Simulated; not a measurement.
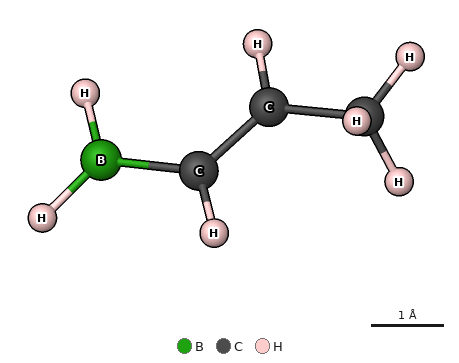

Starting structure of C₃H₇B. Style: ball-and-stick. Shown at a tilt.

The run was meant to prepare an end point of a later path (hydrogen shift) calculation, from a guessed geometry; whether the relaxed structure still is that end point isn't judged here.

The calculation used RKS PBE0/def2-SVP.

The input:
```yaml
crystal:
  periodic: [false, false, false]
  atoms:
    - { symbol: B, position_ang: [-0.6043, 2.02513, 0.43771] }
    - { symbol: C, position_ang: [-0.14763, 0.56618, 0.56688] }
    - { symbol: C, position_ang: [0.05218, -0.24797, -0.47881] }
    - { symbol: C, position_ang: [0.49887, -1.6692, -0.37193] }
    - { symbol: H, position_ang: [-0.80907, 2.47804, -0.62219] }
    - { symbol: H, position_ang: [-0.75189, 2.68754, 1.39136] }
    - { symbol: H, position_ang: [0.03129, 0.13588, 1.54862] }
    - { symbol: H, position_ang: [-0.11369, 0.12793, -1.48037] }
    - { symbol: H, position_ang: [-0.20807, -2.24269, 0.22782] }
    - { symbol: H, position_ang: [1.46521, -1.72433, 0.12966] }
    - { symbol: H, position_ang: [0.58709, -2.13652, -1.34874] }
basis:
  gaussian: { orbitals: def2-SVP }
hamiltonian:
  xc: pbe0
relax:
  f_tol: 0.02
  max_steps: 50
output:
  orbitals: {}
```

Command:
```bash
dft run input.yaml --threads 2 --pin off --max-ram 3072MiB --backend cpu --events-out ev --progress --plain --runs-dir out
```

**What does the optimiser find from here?**

The energy falls by 3.41 kcal/mol in 13 accepted moves (17 points after the start). The largest force component goes from 1 to 0.018 eV/Å. The line search rejected the trial steps at points 4, 10, 12, 16 of the run, counted from 0. H10 moves most after the best rigid fit: 0.80 Å. By element the largest moves are H 0.80 Å, C 0.17 Å, B 0.03 Å. Some distances before and after: B1–H5 1.171 → 1.213 Å, C3–H8 1.083 → 1.099 Å, C2–C3 1.340 → 1.353 Å, C2–H7 1.087 → 1.099 Å. Among the angles between lasting bonds that change: B1–C2–C3 123.8° → 120.9°, H10–C4–H11 108.7° → 105.8°, C2–C3–C4 124.5° → 126.6°. Among other motions, groups turn about C3–C4 by about 60°.

Step by step:

| step | E − E(0), kcal/mol | largest force component, eV/Å | note |
| --- | --- | --- | --- |
| 0 | 0.00 | 1.0335 |  |
| 1 | -1.46 | 0.3319 |  |
| 2 | -1.63 | 0.0885 |  |
| 3 | -1.64 | 0.1316 |  |
| 4 | -1.61 | 0.1816 | rejected |
| 5 | -1.68 | 0.0413 |  |
| 6 | -1.79 | 0.0466 |  |
| 7 | -1.87 | 0.0623 |  |
| 8 | -1.88 | 0.6820 |  |
| 9 | -2.99 | 0.2192 |  |
| 10 | -2.96 | 0.5939 | rejected |
| 11 | -3.26 | 0.0653 |  |
| 12 | -3.17 | 0.3258 | rejected |
| 13 | -3.34 | 0.0233 |  |
| 14 | -3.39 | 0.0261 |  |
| 15 | -3.40 | 0.0640 |  |
| 16 | -3.40 | 0.0605 | rejected |
| 17 | -3.41 | 0.0181 |  |

Final geometry:

```xyz
11

B    -0.6278    2.0088    0.4280
C    -0.2998    0.5227    0.6168
C     0.1633   -0.2237   -0.4125
C     0.5251   -1.6647   -0.3698
H    -0.4746    2.5133   -0.6640
H    -1.0341    2.6954    1.3384
H    -0.4253    0.0208    1.5858
H     0.2901    0.2733   -1.3846
H     0.3733   -2.1034    0.6265
H     1.5797   -1.8066   -0.6620
H    -0.0700   -2.2359   -1.1027
```

After the run, drawn alike:

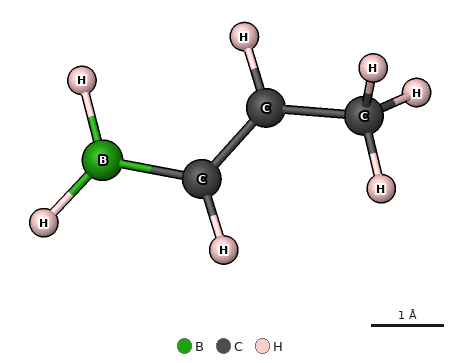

The PBE0/def2-SVP relaxation behind this (11 atoms in its input) took 20 s (wall time) on 2 threads of Intel Xeon 6975P-C (Granite Rapids), with a peak memory of 0.17 GiB. The host was shared, so the time is rough. The program was a development build.
